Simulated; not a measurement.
# In2Te2 monolayer in a perpendicular field

Aim: how the In2Te2 monolayer screens a field along its normal, and what the field does to its bands. A positive field points along +c.

Calculated with an electronic-structure code; plane-wave DFT, PBE-D3(BJ), built-in PAW.

## 1. The structure

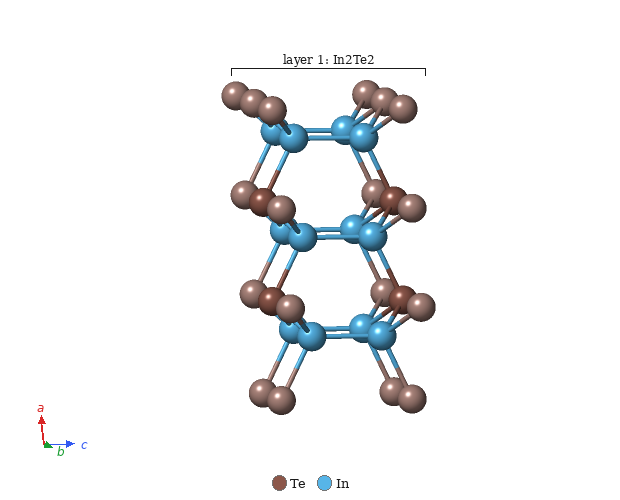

The cell as given, from the side, with the c axis across the page (tellurium brown, indium blue). 2×1×1 cells are drawn. Some periodic images of atoms are drawn too.

The cell holds 4 atoms: 2 Te and 2 In. Its edges and angles: a = 4.415 Å, b = 4.415 Å, c = 41.599 Å, α = 90.0°, β = 90.0°, γ = 120.0°. Vacuum lies along c.

## 2. Relaxing the slab

The starting cell is a guess, so the in-plane lattice and the atoms are relaxed first, with the slab cut off from its images along the normal.

Input file input.yaml:

```yaml
crystal:
  lattice:
    - [4.4148, 0.0, 0.0]
    - [-2.2074, 3.8233289526, 0.0]
    - [0.0, 0.0, 41.5993335024]
  atoms:
    - { symbol: Te, position: [0.3333333333, 0.6666666667, 0.4363050672] }
    - { symbol: In, position: [0.0, 0.0, 0.4658648377] }
    - { symbol: In, position: [0.0, 0.0, 0.5341351623] }
    - { symbol: Te, position: [0.3333333333, 0.6666666667, 0.5636949328] }
  periodic: [true, true, false]
kpoints:
  mp_grid: { grid: [12, 12, 1] }
hamiltonian:
  xc: pbe
  dispersion: d3bj
scf:
  occupations: { method: fermi_dirac, width: 0.05 }
  convergence: { dr2_threshold: 1.0e-09 }
relax:
  f_tol: 0.004
  max_steps: 90
  cell: {}
output:
  write_potential: true
  write_density: true
  volumetric_format: npy
```

Command:

```bash
$ dft run input.yaml --threads 2 --pin off --max-ram 3072MiB --backend cpu --events-out ev --progress --plain --runs-dir out
```

Numbers of over 12 decimals in the logs are rounded to 6 here.

Log:

```text
Warning: relax.cell: scf.convergence.dr2_threshold = 1e-9 eV is looser than the 1.7088933818e-10 eV advised for a relaxation that steers and ends on the stress (1e-10 eV for each atom of the cell: 4, times the square of relax.cell.stress_2d_tol = 0.05 N/m over 15.3 Å (the atoms' height at the walk's start and 5 Å past either face), 3.268e-2 GPa, over a crystal's default 0.05). What an SCF threshold leaves in a stress goes as its square root, and in the free energy as the threshold itself, and one threshold admits the most on a small cell: [figures from the program's tests cut] Set scf.convergence.dr2_threshold to 1.7088933818e-10 eV or tighter. [rest of the remark cut]
Engine: dft, x86_64-unknown-linux-gnu
Pseudopotentials: kind: paw
Pseudopotential: Te, paw, valence charge 16, recommended cutoff 420 eV (normal), Te.paw
Pseudopotential: In, paw, valence charge 13, recommended cutoff 420 eV (normal), In.paw
Functional definition: PBE
  parameter kappa = 0.804
  parameter beta = 0.066725
  exchange = pbe_x(kappa = kappa, mu = beta*pi^2/3)
  correlation = pbe_c(beta = beta)
Crystal: 4 atoms, lattice volume = 702.165 Å³
Basis set: ecut = 420 eV, 13837 PW (Γ), exchange–correlation on 60×60×576 points (8 copies of the dense FFT grid, shifted against one another)
Bands: 35, of which v1, the nominal top of the filled ones, is band 29 counted from 1 (28 counted from 0)
Symmetry: 12 space group operations
Space group: P-6m2 (ITA 187), of the structure as read, at distance tolerance 8.9e-5 Å
k-points: 19 of 144 (time reversal used)
Non-local potential: Te, projectors of the file, l = 0: 2, l = 1: 2, l = 2: 2, l = 3: 2
Non-local potential: In, projectors of the file, l = 0: 2, l = 1: 2, l = 2: 2, l = 3: 2
PAW form: soft (Blöchl's): semilocal exchange-correlation on the pseudo side does not see the compensation charge
PAW one-centre angular grid: Te, 590 points (default); XC on 64 Gauss nodes
PAW one-centre angular grid: In, 590 points (default); XC on 64 Gauss nodes
Initial density: superposition of atomic densities (neutral atoms: chi_scale 0, normalization atom), corrected by the library's trained network
Initial wavefunctions: pseudopotential atomic-orbital guess
Functional: x = pbe(κ = 0.804, μ = 0.219515), c = pbe(β = 0.066725)
SCF iter   1: F=—  HF=-25157.807766 eV  |F-HF|=—  |Δ(HF+E_count)|=         —  Δρ=9.54e-4  dr2=9.93e-3  ethr=1.77e-3  ⟨swp⟩=13.2  Hψ=4199  notcnv=0
preconditioner: auto → Resta (q_TF=auto, 1.800 Å⁻¹)  ε∞=1.4  [insulator: Δε(μ)=0.876 eV  Ē_g=13.185 eV  σ=0.050 eV  W_gap=1.00  n_scr=76 (ndim 8)  ℏωp=8.6 eV  f_vac=0.773  D(μ)=0.00/eV (n_scr^D=0)  ε∞_Penn≈1.4  vacuum switching on, ρ_ref=1.3e-2 e/Å³]
SCF iter   2: F=—  HF=-25157.806448 eV  |F-HF|=—  |Δ(HF+E_count)|=   1.32e-3  Δρ=3.94e-4  dr2=1.87e-3  ethr=1.71e-5  ⟨swp⟩=4.0  Hψ=1951  notcnv=0  defer=15
SCF iter   3: F=—  HF=-25157.807155 eV  |F-HF|=—  |Δ(HF+E_count)|=   7.07e-4  Δρ=1.87e-4  dr2=9.49e-4  ethr=3.23e-6  ⟨swp⟩=2.7  Hψ=1075  notcnv=0  defer=15
SCF iter   4: F=—  HF=-25157.807283 eV  |F-HF|=—  |Δ(HF+E_count)|=   1.28e-4  Δρ=7.02e-5  dr2=1.10e-4  ethr=1.64e-6  ⟨swp⟩=3.7  Hψ=1314  notcnv=0  defer=15
SCF iter   5: F=—  HF=-25157.807301 eV  |F-HF|=—  |Δ(HF+E_count)|=   1.77e-5  Δρ=2.70e-5  dr2=6.09e-6  ethr=1.90e-7  ⟨swp⟩=2.9  Hψ=1183  notcnv=0  defer=15
SCF iter   6: F=—  HF=-25157.807326 eV  |F-HF|=—  |Δ(HF+E_count)|=   2.52e-5  Δρ=7.17e-6  dr2=3.85e-7  ethr=1.05e-8  ⟨swp⟩=2.5  Hψ=1258  notcnv=0  defer=15
SCF iter   7: F=—  HF=-25157.807444 eV  |F-HF|=—  |Δ(HF+E_count)|=   1.18e-4  Δρ=1.66e-6  dr2=3.12e-8  ethr=6.64e-10  ⟨swp⟩=3.8  Hψ=1574  notcnv=0  defer=15
SCF iter   8: F=-25157.807444 eV  HF=-25157.807444 eV  |F-HF|=2.65e-9  |Δ(HF+E_count)|=   2.91e-8  Δρ=3.04e-7  dr2=7.00e-10  ethr=1.72e-12  ⟨swp⟩=10.5  Hψ=5738  notcnv=0
SCF 1 converged in 8 iterations: F = -25157.807444 eV  dr2 = 7.00e-10
  greatest PAW one-centre occupation: 0.998 electrons in one spin orbital (limit 2), on the Te atom at site 0 (counted from 0), in its partial waves of l = 2
relax step   1: F+E_penalty+E_count = -25157.80744424 eV  Δ(F+E_penalty+E_count) = +0.000e0 eV  max|allowed force component| = 7.631e-1 eV/Å  Δτ_max = 0.0000 Å  P = +0.374 N/m  Ω = 702.165 Å³  fix = [c, alpha, beta]  reactions: c +0.000 N/m  (8 SCF iters, accepted)
Crystal: 4 atoms, lattice volume = 690.110 Å³
Basis set: ecut = 420 eV, 13609 PW (Γ), exchange–correlation on 60×60×576 points (8 copies of the dense FFT grid, shifted against one another)
Initial density: handed on by an earlier stage of this run
Initial wavefunctions: those handed on with the density
iter 1 solved again at ethr=1.82e-4 eV; its pass at ethr=3.10e-3 eV (dr2=1.06e-1 eV) is discarded
SCF iter   1: F=—  HF=-25157.822141 eV  |F-HF|=—  |Δ(HF+E_count)|=         —  Δρ=2.96e-3  dr2=1.07e-1  ethr=1.82e-4  ⟨swp⟩=2.3  Hψ=4826  notcnv=0
preconditioner: auto → Resta (q_TF=auto, 1.806 Å⁻¹)  ε∞=1.5  [insulator: Δε(μ)=1.603 eV  Ē_g=12.940 eV  σ=0.050 eV  W_gap=1.00  n_scr=76 (ndim 8)  ℏωp=8.7 eV  f_vac=0.764  D(μ)=0.00/eV (n_scr^D=0)  ε∞_Penn≈1.5  vacuum switching on, ρ_ref=1.2e-2 e/Å³]
SCF iter   2: F=—  HF=-25157.803958 eV  |F-HF|=—  |Δ(HF+E_count)|=   1.82e-2  Δρ=1.67e-3  dr2=5.67e-2  ethr=1.82e-4  ⟨swp⟩=4.1  Hψ=1267  notcnv=0
SCF iter   3: F=—  HF=-25157.797069 eV  |F-HF|=—  |Δ(HF+E_count)|=   6.89e-3  Δρ=9.62e-4  dr2=1.82e-2  ethr=9.78e-5  ⟨swp⟩=4.6  Hψ=1515  notcnv=0  defer=11
SCF iter   4: F=—  HF=-25157.794759 eV  |F-HF|=—  |Δ(HF+E_count)|=   2.31e-3  Δρ=4.57e-4  dr2=3.33e-3  ethr=3.13e-5  ⟨swp⟩=1.7  Hψ=797  notcnv=0  defer=12
SCF iter   5: F=—  HF=-25157.794396 eV  |F-HF|=—  |Δ(HF+E_count)|=   3.63e-4  Δρ=1.07e-4  dr2=9.02e-5  ethr=5.74e-6  ⟨swp⟩=2.3  Hψ=910  notcnv=0  defer=12
SCF iter   6: F=—  HF=-25157.794431 eV  |F-HF|=—  |Δ(HF+E_count)|=   3.48e-5  Δρ=2.45e-5  dr2=5.42e-6  ethr=1.55e-7  ⟨swp⟩=3.2  Hψ=1354  notcnv=0  defer=12
SCF iter   7: F=—  HF=-25157.794548 eV  |F-HF|=—  |Δ(HF+E_count)|=   1.18e-4  Δρ=7.42e-6  dr2=4.22e-7  ethr=9.34e-9  ⟨swp⟩=2.8  Hψ=1136  notcnv=0  defer=11
SCF iter   8: F=—  HF=-25157.794548 eV  |F-HF|=—  |Δ(HF+E_count)|=   1.07e-7  Δρ=1.75e-6  dr2=3.14e-8  ethr=7.28e-10  ⟨swp⟩=3.2  Hψ=1363  notcnv=0  defer=11
SCF iter   9: F=—  HF=-25157.794548 eV  |F-HF|=—  |Δ(HF+E_count)|=   3.58e-9  Δρ=7.05e-7  dr2=8.82e-9  ethr=5.42e-11  ⟨swp⟩=2.9  Hψ=1266  notcnv=0  defer=11
SCF iter  10: F=-25157.794548 eV  HF=-25157.794548 eV  |F-HF|=2.04e-10  |Δ(HF+E_count)|=  9.39e-10  Δρ=2.04e-7  dr2=4.13e-10  ethr=1.72e-12  ⟨swp⟩=8.8  Hψ=4957  notcnv=0
SCF 2 converged in 10 iterations: F = -25157.794548 eV  dr2 = 4.13e-10
[...]
SCF iter   4: F=—  HF=-25157.894883 eV  |F-HF|=—  |Δ(HF+E_count)|=   5.97e-4  Δρ=2.48e-4  dr2=8.25e-4  ethr=6.91e-6  ⟨swp⟩=1.8  Hψ=762  notcnv=0
SCF iter   5: F=—  HF=-25157.894773 eV  |F-HF|=—  |Δ(HF+E_count)|=   1.10e-4  Δρ=5.10e-5  dr2=1.54e-5  ethr=1.42e-6  ⟨swp⟩=2.5  Hψ=1073  notcnv=0
SCF iter   6: F=—  HF=-25157.894749 eV  |F-HF|=—  |Δ(HF+E_count)|=   2.41e-5  Δρ=1.27e-5  dr2=8.26e-7  ethr=2.66e-8  ⟨swp⟩=3.2  Hψ=1417  notcnv=0
SCF iter   7: F=—  HF=-25157.894870 eV  |F-HF|=—  |Δ(HF+E_count)|=   1.21e-4  Δρ=7.66e-6  dr2=3.26e-7  ethr=1.42e-9  ⟨swp⟩=2.8  Hψ=1311  notcnv=0
SCF iter   8: F=—  HF=-25157.894870 eV  |F-HF|=—  |Δ(HF+E_count)|=   1.33e-7  Δρ=1.29e-6  dr2=7.07e-9  ethr=5.62e-10  ⟨swp⟩=2.5  Hψ=1232  notcnv=0
SCF iter   9: F=—  HF=-25157.894870 eV  |F-HF|=—  |Δ(HF+E_count)|=   2.35e-9  Δρ=4.66e-7  dr2=1.27e-9  ethr=1.72e-12  ⟨swp⟩=12.3  Hψ=5138  notcnv=0
SCF iter  10: F=-25157.894870 eV  HF=-25157.894870 eV  |F-HF|=6.55e-11  |Δ(HF+E_count)|=  4.18e-10  Δρ=9.35e-8  dr2=5.01e-11  ethr=1.72e-12  ⟨swp⟩=8.9  Hψ=3905  notcnv=0
SCF 3 converged in 10 iterations: F = -25157.894870 eV  dr2 = 5.01e-11
relax step   3: F+E_penalty+E_count = -25157.89486998 eV  Δ(F+E_penalty+E_count) = -8.743e-2 eV  max|allowed force component| = 7.965e-2 eV/Å  Δτ_max = 0.0968 Å  P = -0.723 N/m  Ω = 693.703 Å³  energy of the carried Pulay correction = +3.302e-4 eV  fix = [c, alpha, beta]  reactions: c -0.000 N/m  (10 SCF iters, accepted)
[...]
relax step   4: F+E_penalty+E_count = -25157.90914933 eV  Δ(F+E_penalty+E_count) = -1.428e-2 eV  max|allowed force component| = 5.667e-2 eV/Å  Δτ_max = 0.0478 Å  P = -0.562 N/m  Ω = 680.748 Å³  energy of the carried Pulay correction = +8.489e-4 eV  fix = [c, alpha, beta]  reactions: c -0.000 N/m  (9 SCF iters, accepted)
[...]
relax step   5: F+E_penalty+E_count = -25157.91332559 eV  Δ(F+E_penalty+E_count) = -4.176e-3 eV  max|allowed force component| = 3.699e-2 eV/Å  Δτ_max = 0.0102 Å  P = -0.164 N/m  Ω = 671.838 Å³  energy of the carried Pulay correction = +1.215e-3 eV  fix = [c, alpha, beta]  reactions: c -0.000 N/m  (8 SCF iters, accepted)
[...]
relax step   6: F+E_penalty+E_count = -25157.91375649 eV  Δ(F+E_penalty+E_count) = -4.309e-4 eV  max|allowed force component| = 5.855e-4 eV/Å  Δτ_max = 0.0043 Å  P = -0.010 N/m  Ω = 670.171 Å³  energy of the carried Pulay correction = +1.285e-3 eV  fix = [c, alpha, beta]  reactions: c -0.000 N/m  (6 SCF iters, accepted)
Initial wavefunctions: pseudopotential atomic-orbital guess (no wavefunctions were taken with the density)
iter 1 solved again at ethr=7.00e-7 eV; its pass at ethr=3.10e-3 eV (dr2=4.06e-4 eV) is discarded
SCF iter   1: F=—  HF=-25157.912579 eV  |F-HF|=—  |Δ(HF+E_count)|=         —  Δρ=3.00e-5  dr2=1.04e-6  ethr=7.00e-7  ⟨swp⟩=6.0  Hψ=6950  notcnv=0
preconditioner: auto → Resta (q_TF=auto, 1.815 Å⁻¹)  ε∞=1.5  [insulator: Δε(μ)=1.620 eV  Ē_g=13.129 eV  σ=0.050 eV  W_gap=1.00  n_scr=78 (ndim 8)  ℏωp=8.8 eV  f_vac=0.767  D(μ)=0.00/eV (n_scr^D=0)  ε∞_Penn≈1.5  vacuum switching on, ρ_ref=1.3e-2 e/Å³]
SCF iter   2: F=—  HF=-25157.912518 eV  |F-HF|=—  |Δ(HF+E_count)|=   6.09e-5  Δρ=1.38e-5  dr2=2.14e-7  ethr=1.80e-9  ⟨swp⟩=3.9  Hψ=1679  notcnv=0
SCF iter   3: F=—  HF=-25157.912519 eV  |F-HF|=—  |Δ(HF+E_count)|=   3.31e-7  Δρ=2.90e-6  dr2=9.64e-9  ethr=3.69e-10  ⟨swp⟩=3.0  Hψ=1334  notcnv=0
SCF iter   4: F=—  HF=-25157.912519 eV  |F-HF|=—  |Δ(HF+E_count)|=   1.89e-8  Δρ=3.77e-7  dr2=2.73e-9  ethr=1.72e-12  ⟨swp⟩=17.8  Hψ=5799  notcnv=0
SCF iter   5: F=—  HF=-25157.912519 eV  |F-HF|=—  |Δ(HF+E_count)|=  1.09e-11  Δρ=2.28e-7  dr2=1.30e-9  ethr=1.72e-12  ⟨swp⟩=9.7  Hψ=3829  notcnv=0
SCF iter   6: F=-25157.912519 eV  HF=-25157.912519 eV  |F-HF|=9.46e-11  |Δ(HF+E_count)|=  2.22e-10  Δρ=9.63e-8  dr2=1.35e-10  ethr=1.72e-12  ⟨swp⟩=8.4  Hψ=3391  notcnv=0
SCF 7 converged in 6 iterations: F = -25157.912519 eV  dr2 = 1.35e-10
relax step   7: F+E_penalty+E_count = -25157.91251856 eV  Δ(F+E_penalty+E_count) = +1.238e-3 eV  max|allowed force component| = 4.920e-4 eV/Å  Δτ_max = 0.0000 Å  P = -0.013 N/m  Ω = 670.171 Å³  fix = [c, alpha, beta]  reactions: c -0.000 N/m  stress off target by 1.31e-2 N/m on what of the cell is left free  SCF on the basis re-selected at this cell (its energy is not comparable with the rows above)  (6 SCF iters)
basis re-selected at this cell: Δ(F+E_penalty+E_count) = +1.238e-3 eV, ΔP = -0.003 N/m vs the last step (what re-selecting the basis moved, of the pressure what is left beyond the Pulay correction that the steps carried, after the strain that the cell walked since its last selection, with what the two solves' SCF thresholds leave and, on support functions, any second-order correction that the steps lacked; it is no m [...]
WARN: The output density's exchange-correlation potential varies sharply where the density is thin. Do not read a vacuum level from v_tot or v_xc, or from such a field of the output density. On a cell that repeats whose density bears no net charge and no dipole along the vacuum's axis use v_es (v_loc + v_h of the components); under efield.dipole_correction with no amplitude use v_es + v_field, which holds any externa [...]
SCF converged after 6 iterations
Free energy (F): -25157.912519 eV
Harris-Foulkes:  -25157.912519 eV  (|F-HF|=9.46e-11)
Internal energy: -25157.912519 eV  (E = F + TS)
E sigma→0 (E₀):  -25157.912519 eV
Entropy (-TS):   -0.000000 eV (-0.000 meV/atom)
Fermi energy:    -4.602742 eV
--- Per-component energies (eV) ---
  E_band       = -1385.431708
  E_kinetic    = 845.325165
  E_local      = -151379.740031  (includes V_loc(G=0)·N_el)
  E_nonlocal   = 113.619759
  E_hartree    = 75403.675587
  E_xc         = -678.226546
  E_vxc        = -405.416540  (∫ρ·V_xc dr)
  E_paw        = -17634.364324  (= ΣΔE_a)
  E_vpaw       = -1366.572890  (= ΣTr[D̂ρ^β])
  E_aug_tail   = -0.000312  (compensation charges beyond the density's cutoff)
  E_ewald      = 68172.757603
  E_disp       = -0.959418  (pairwise vdW)
  E_smearing   = -0.000000  (= −TS)
  E_closure    = -0.000000  (closes the sum)
  Σ components = -25157.912519   (vs F -25157.912519, Δ=0.00e0)
--- Forces (eV/Å), atoms counted from 1 ---
  atom   1  Te     0.00000000     0.00000000     0.00007963
  atom   2  In     0.00000000    -0.00000000    -0.00049205
  atom   3  In     0.00000000    -0.00000000     0.00049205
  atom   4  Te    -0.00000000     0.00000000    -0.00007963
  max |Σ_I F_I| component: 2.54e-17 eV/Å
--- 2D stress c σ (N/m, compression-positive) ---
       -0.013122       0.000000       0.000000
        0.000000      -0.013122       0.000000
        0.000000       0.000000       0.000000
  P = ½ c Tr σ = -0.0131 N/m
--- Band table (eV; the first three rows and the last of 19) ---
  k-point 0: bands = [... 25 lower, -5.7202, -5.6091, -5.6091, -5.5102, -3.8417, -2.9755, -1.5230, -1.5230, ... 2 higher]
  k-point 1: bands = [... 25 lower, -6.0500, -5.8189, -5.6951, -5.4626, -3.4692, -2.6107, -1.7664, -1.4229, ... 2 higher]
  k-point 2: bands = [... 25 lower, -6.7150, -6.0620, -5.9103, -5.4810, -3.0554, -2.6388, -1.5201, -1.2129, ... 2 higher]
  k-point 18: bands = [... 25 lower, -8.0128, -7.0584, -6.7578, -6.5522, -3.1474, -3.0371, -1.5481, -0.9944, ... 2 higher]
  the weakly bound empty levels are not read free of the cell's end (no_gap_told)
--- Relaxed structure (6 steps of the walk, 5 accepted, 1 SCFs on fresh bases) ---
  F+E_penalty+E_count = -25157.91251856 eV   max|allowed force component| = 4.920e-4 eV/Å   (the final SCF, on the basis selected at the relaxed cell)
  cell:  # Å, volume = 670.1710 Å³
    - [4.313048, 0, 0.0]
    - [-2.156524, 3.735209, 0.0]
    - [0.0, 0.0, 41.5993335024]
  atoms:
    - { symbol: Te, position: [0.333333, 0.666667, 0.432686] }
    - { symbol: In, position: [0.0, -2.7755575615628914e-17, 0.466479] }
    - { symbol: In, position: [0.0, -2.7755575615628914e-17, 0.533521] }
    - { symbol: Te, position: [0.333333, 0.666667, 0.567314] }
```

Run time: 4.4 min. Hardware: 2 threads of Intel Xeon at 2.70GHz, shared host; peak memory 0.98 GiB; 8.6 min of CPU time.

Step by step:

```csv
step,energy less that of the first step (eV),largest force component (eV/Å),volume (Å³)
1,0.0000,0.7631,702.16
2,0.0129,1.1835,690.11
3,-0.0874,0.0796,693.70
4,-0.1017,0.0567,680.75
5,-0.1059,0.0370,671.84
6,-0.1063,0.0006,670.17
7*,-0.1051,0.0005,670.17
```

Relaxation steps marked * repeat the geometry before them on a plane-wave basis chosen anew for their cell, so energy and pressure can jump there. Relaxation step 2 was tried and not accepted.

Forces are held to the 12 operations that the run works with; a distortion that breaks them can't arise in this run.

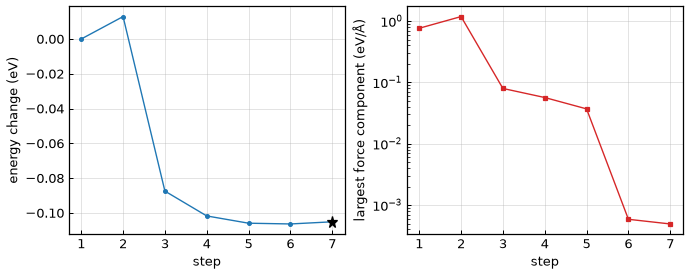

Energy and largest force along the relaxation. Stars mark steps on a basis chosen anew.

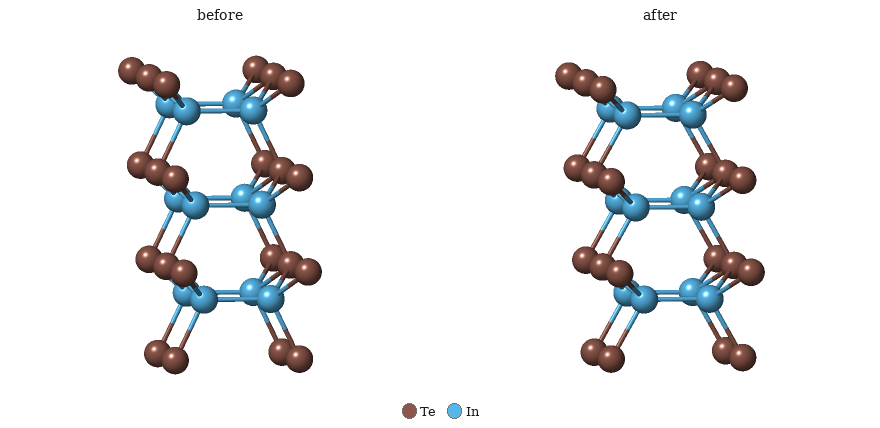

The structure before and after the relaxation, drawn at the same scale.

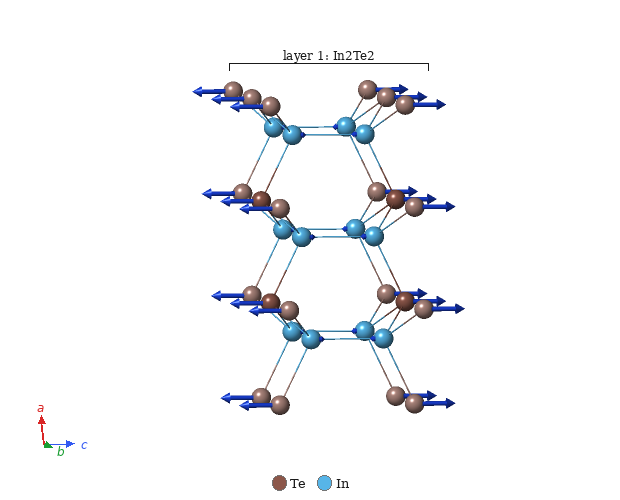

Displacements in the relaxation, exaggerated, measured against the changing cell; the longest in the cell stands for 0.15 Å. 2×1×1 cells are drawn. Some periodic images of atoms are drawn too.

```csv
cell as run,before,after,change
a (Å),4.415,4.313,-2.3 %
b (Å),4.415,4.313,-2.3 %
```

The atoms that moved most (Å, along periodic axes as changes of fractional coordinates times the final cell, across vacuum about the mean position):

```csv
atom,dx,dy,dz,length
Te1,0.000,0.000,-0.151,0.151
Te4,0.000,0.000,0.151,0.151
In2,0.000,0.000,0.026,0.026
In3,0.000,0.000,-0.026,0.026
```

The relaxed structure:

```xyz
4
Lattice="4.3130 0.0000 0.0000 -2.1565 3.7352 0.0000 0.0000 0.0000 41.5993" Properties=species:S:1:pos:R:3
Te    0.0000    2.4901   17.9994
In    0.0000    0.0000   19.4052
In    0.0000    0.0000   22.1941
Te    0.0000    2.4901   23.5999
```

The lattice constant a goes from 4.415 to 4.313 Å.

(Part 1 of 2 ends here.)

[Logs are printed without paths, hosts, clocks, repeated set-up lines and the standing remarks that a program may print on its own settings, such as how far it seeks lower states.]

[Hosts, paths, dates, database ids (printed as entryN), source tags and the programs' standing remarks are cut or masked in the printed files.]

[Maps of the electrostatic potential energy from the program leave out the sawtooth potential of an applied field or a dipole correction, so their vacuum need not be flat; planar profiles and work functions include it.]
